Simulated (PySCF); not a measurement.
## Geometry relaxation, with input and output: ZnN₃H₉ (charge +2)

System: ZnN₃H₉, charge +2.
Method: PBE0-D3(BJ)/def2-SVPD geometry optimisation, gas phase (PySCF 2.14.0).

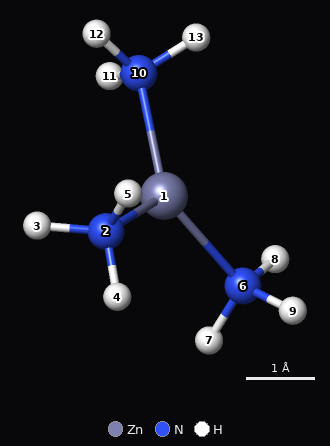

**Figure 1.** The input geometry (ball-and-stick view, seen at a tilt; atoms are numbered from 1 in the order of the input). Sticks mark near contacts. Bond lengths as drawn: H–N 1.01 to 1.04 Å and N–Zn 2.02 to 2.06 Å.

## The input
```
{"job": {"xc": "PBE0", "basis": "def2-SVPD", "d3": "d3bj", "grid": 2, "kind": "geom", "shake": 0.01}, "charge": 2, "multiplicity": 1, "parts": [{"atoms": "0-0", "charge": 2, "multiplicity": 1}, {"atoms": "1-4", "charge": 0, "multiplicity": 1}, {"atoms": "5-8", "charge": 0, "multiplicity": 1}, {"atoms": "9-12", "charge": 0, "multiplicity": 1}]}
Zn     0.582792     0.569757     0.103022
N     -1.172891     1.639019     0.221501
H     -1.078260     2.556993     0.668873
H     -1.565939     1.849380    -0.689509
H     -1.901306     1.156776     0.753047
N      1.214711    -0.067512    -1.701129
H      1.522095     0.681947    -2.329801
H      2.045613    -0.694047    -1.644905
H      0.510259    -0.596036    -2.206113
N      1.641376     0.216214     1.780860
H      2.589752     0.595480     1.743503
H      1.242424     0.606290     2.637714
H      1.734119    -0.774512     1.950484
```

The first line tells a small driver script what to run in PySCF; the rest is the geometry in Å.

Hardware: 1 CPU thread, shared host.

Run as:
```bash
OMP_NUM_THREADS=1 python <driver script> task.json out
```

## Log
```
step   0  E = -1947.76798366  max force = 0.019079
step   1  E = -1947.76893119  max force = 0.006266
step   2  E = -1947.76922362  max force = 0.001571
step   3  E = -1947.76925962  max force = 0.000671
step   4  E = -1947.76927716  max force = 0.000530
step   5  E = -1947.76928665  max force = 0.000504
step   6  E = -1947.76929318  max force = 0.000295
optimisation converged
```

## Trajectory as extended XYZ (Å, eV, eV/Å), 7 frames, from step=0 to step=6
```
13
Properties=species:S:1:pos:R:3:forces:R:3 step=0 energy=-53001.46648
Zn    0.5828    0.5698    0.1030   -0.3048   0.3108   0.0370
N    -1.1729    1.6390    0.2215    0.6374  -0.1192   0.2949
H    -1.0783    2.5570    0.6689    0.0821  -0.0253   0.0883
H    -1.5659    1.8494   -0.6895   -0.2791  -0.0236  -0.4096
H    -1.9013    1.1568    0.7530   -0.1362  -0.0501  -0.0170
N     1.2147   -0.0675   -1.7011    0.9811  -0.1983   0.4164
H     1.5221    0.6819   -2.3298   -0.1338   0.0686  -0.0479
H     2.0456   -0.6940   -1.6449   -0.5793   0.3123  -0.0175
H     0.5103   -0.5960   -2.2061   -0.2790  -0.2106  -0.3062
N     1.6414    0.2162    1.7809   -0.2349   0.6340  -0.2911
H     2.5897    0.5955    1.7435    0.1928  -0.0380  -0.0248
H     1.2424    0.6063    2.6377   -0.1323   0.0314   0.0700
H     1.7341   -0.7745    1.9505    0.1861  -0.6921   0.2076
13
Properties=species:S:1:pos:R:3:forces:R:3 step=1 energy=-53001.49226
Zn    0.5341    0.6043    0.1188    0.1979  -0.1870  -0.0049
N    -1.0050    1.6913   -0.5009   -0.3222   0.1775  -0.0841
H    -0.9226    2.6835   -0.2505   -0.0229   0.0086  -0.0234
H    -1.1421    1.6829   -1.5182    0.0470   0.0159   0.0266
H    -1.9129    1.3989   -0.1180    0.0556  -0.0021   0.0267
N     1.6150   -0.4103   -1.2437   -0.1471   0.0419  -0.1305
H     2.2435    0.1866   -1.7930    0.0382  -0.0261   0.0280
H     2.2090   -1.1260   -0.8219    0.1553  -0.1037   0.0137
H     1.0510   -0.9103   -1.9419    0.0157   0.0318   0.0585
N     1.0879    0.4980    2.0441    0.0212  -0.0138   0.0861
H     2.0307    0.8647    2.2191   -0.0286   0.0490   0.0003
H     0.4678    1.0286    2.6650    0.0479  -0.0088   0.0494
H     1.1076   -0.4528    2.4320   -0.0580   0.0167  -0.0465
13
Properties=species:S:1:pos:R:3:forces:R:3 step=2 energy=-53001.50022
Zn    0.5385    0.6008    0.1114    0.0574  -0.0622  -0.0524
N    -1.0233    1.7059   -0.4996   -0.0808   0.0640  -0.0029
H    -0.9430    2.6980   -0.2479    0.0062  -0.0074  -0.0019
H    -1.1635    1.7019   -1.5157    0.0225  -0.0085   0.0065
H    -1.9252    1.4090   -0.1086    0.0286  -0.0191   0.0123
N     1.6284   -0.4224   -1.2461   -0.0198  -0.0147   0.0146
H     2.2602    0.1717   -1.7942    0.0107   0.0044   0.0030
H     2.2302   -1.1384   -0.8255    0.0110   0.0071  -0.0192
H     1.0653   -0.9235   -1.9421   -0.0077   0.0037   0.0094
N     1.0892    0.4979    2.0436   -0.0175   0.0280   0.0407
H     2.0310    0.8661    2.2197   -0.0058   0.0074  -0.0055
H     0.4738    1.0269    2.6703    0.0104  -0.0003   0.0202
H     1.1026   -0.4546    2.4256   -0.0154  -0.0025  -0.0248
13
Properties=species:S:1:pos:R:3:forces:R:3 step=3 energy=-53001.50120
Zn    0.5421    0.5994    0.1066    0.0325  -0.0272  -0.0345
N    -1.0252    1.7090   -0.4969   -0.0055   0.0193   0.0121
H    -0.9450    2.7004   -0.2434    0.0034  -0.0057   0.0015
H    -1.1667    1.7055   -1.5126    0.0022  -0.0051   0.0017
H    -1.9226    1.4066   -0.1011    0.0067  -0.0100   0.0020
N     1.6323   -0.4265   -1.2482   -0.0026  -0.0003   0.0170
H     2.2638    0.1677   -1.7971   -0.0040   0.0052  -0.0028
H     2.2369   -1.1418   -0.8304   -0.0035   0.0042  -0.0057
H     1.0673   -0.9274   -1.9424   -0.0053  -0.0007  -0.0022
N     1.0861    0.5011    2.0431   -0.0296   0.0326   0.0198
H     2.0279    0.8682    2.2207    0.0019  -0.0058  -0.0027
H     0.4717    1.0297    2.6714    0.0030  -0.0022   0.0019
H     1.0956   -0.4527    2.4212    0.0008  -0.0044  -0.0081
13
Properties=species:S:1:pos:R:3:forces:R:3 step=4 energy=-53001.50168
Zn    0.5474    0.5977    0.1018    0.0196  -0.0055  -0.0099
N    -1.0233    1.7096   -0.4932    0.0273  -0.0117   0.0146
H    -0.9434    2.7001   -0.2369   -0.0013  -0.0008   0.0018
H    -1.1676    1.7073   -1.5082   -0.0090   0.0017  -0.0012
H    -1.9167    1.4018   -0.0934   -0.0071   0.0006  -0.0035
N     1.6351   -0.4294   -1.2514    0.0014   0.0056   0.0054
H     2.2642    0.1655   -1.8025   -0.0070   0.0022  -0.0037
H     2.2423   -1.1444   -0.8366   -0.0070   0.0028   0.0013
H     1.0674   -0.9302   -1.9435   -0.0011  -0.0029  -0.0042
N     1.0814    0.5055    2.0427   -0.0242   0.0187   0.0008
H     2.0234    0.8703    2.2231    0.0040  -0.0075   0.0008
H     0.4665    1.0347    2.6700   -0.0016  -0.0008  -0.0068
H     1.0873   -0.4491    2.4188    0.0061  -0.0023   0.0046
13
Properties=species:S:1:pos:R:3:forces:R:3 step=5 energy=-53001.50194
Zn    0.5531    0.5958    0.0985    0.0127   0.0029   0.0064
N    -1.0195    1.7084   -0.4894    0.0259  -0.0219   0.0106
H    -0.9401    2.6980   -0.2301   -0.0031   0.0032   0.0011
H    -1.1674    1.7084   -1.5039   -0.0097   0.0054  -0.0026
H    -1.9107    1.3970   -0.0873   -0.0103   0.0058  -0.0042
N     1.6370   -0.4314   -1.2553   -0.0020   0.0071  -0.0074
H     2.2628    0.1644   -1.8093   -0.0043  -0.0006  -0.0023
H     2.2463   -1.1458   -0.8432   -0.0030   0.0009   0.0046
H     1.0667   -0.9325   -1.9453    0.0014  -0.0028  -0.0015
N     1.0769    0.5094    2.0429   -0.0109   0.0013  -0.0087
H     2.0190    0.8721    2.2268    0.0025  -0.0036   0.0026
H     0.4600    1.0403    2.6666   -0.0033   0.0016  -0.0075
H     1.0798   -0.4449    2.4198    0.0042   0.0009   0.0091
13
Properties=species:S:1:pos:R:3:forces:R:3 step=6 energy=-53001.50212
Zn    0.5595    0.5934    0.0963    0.0062   0.0040   0.0129
N    -1.0148    1.7061   -0.4855    0.0071  -0.0151   0.0034
H    -0.9361    2.6949   -0.2230   -0.0021   0.0032   0.0002
H    -1.1663    1.7098   -1.4995   -0.0038   0.0049  -0.0015
H    -1.9050    1.3927   -0.0826   -0.0058   0.0058  -0.0027
N     1.6384   -0.4328   -1.2603   -0.0050   0.0055  -0.0135
H     2.2603    0.1637   -1.8178   -0.0003  -0.0022  -0.0008
H     2.2503   -1.1461   -0.8504    0.0020  -0.0001   0.0046
H     1.0654   -0.9351   -1.9474    0.0019  -0.0019   0.0017
N     1.0726    0.5127    2.0436    0.0026  -0.0111  -0.0102
H     2.0145    0.8738    2.2319    0.0002   0.0010   0.0026
H     0.4528    1.0467    2.6616   -0.0030   0.0033  -0.0043
H     1.0723   -0.4404    2.4240    0.0000   0.0028   0.0077
```

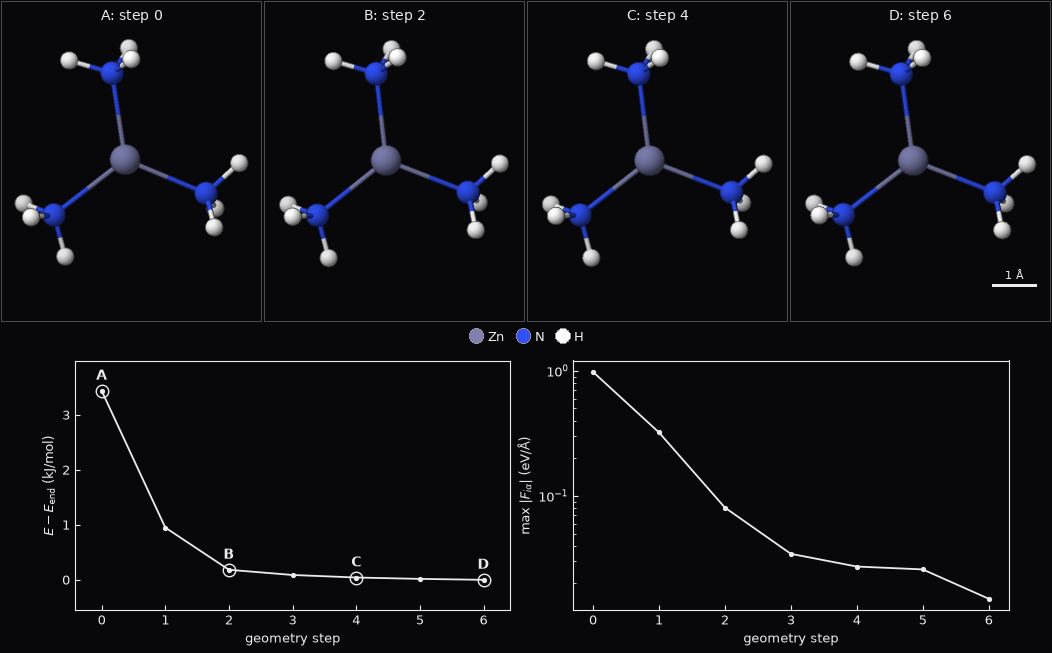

**Figure 2.** Frames of the relaxation (ball-and-stick view, seen on its broad side) above the curves, on which the letters mark them (steps are counted from 0).

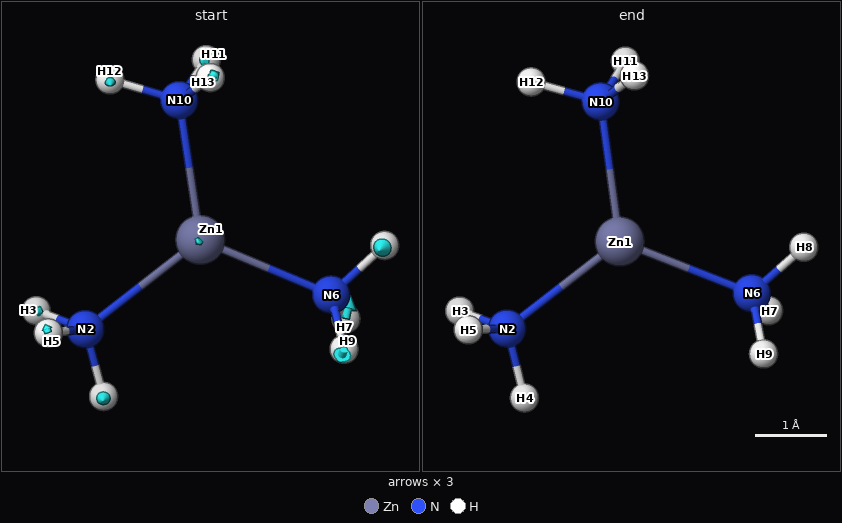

**Figure 3.** Before (left) and after (right) the relaxation, at one scale (ball-and-stick view, seen on its broad side). The teal arrows give the displacements, magnified 3 times. After 6 geometry steps the energy has fallen by 3.44 kJ/mol. The largest force component goes from 0.98 to 0.015 eV/Å. The atom that moves furthest after the best rigid fit is H8 (0.12 Å). Largest moves by element: H 0.12 Å, Zn 0.03 Å, N 0.02 Å. Distances before and after: Zn1–N2 2.059 → 2.014 Å, N6–H8 1.042 → 1.025 Å, N10–H13 1.009 → 1.026 Å, N10–H11 1.022 → 1.026 Å. Among the angles that change: Zn1–N10–H13 111.1° → 113.3°, N6–Zn1–N10 121.7° → 119.6°. (Atoms are counted from 1 in the order of the input.)

## Results in brief

| quantity | value |
| --- | --- |
| outcome | converged |
| total energy | −1947.769293 hartree |
| point group | C1 |
| wall time | 81 s |
| peak memory | 0.65 GiB |

Hardware used: one thread of Arm Neoverse V2. The machine was shared with other jobs.
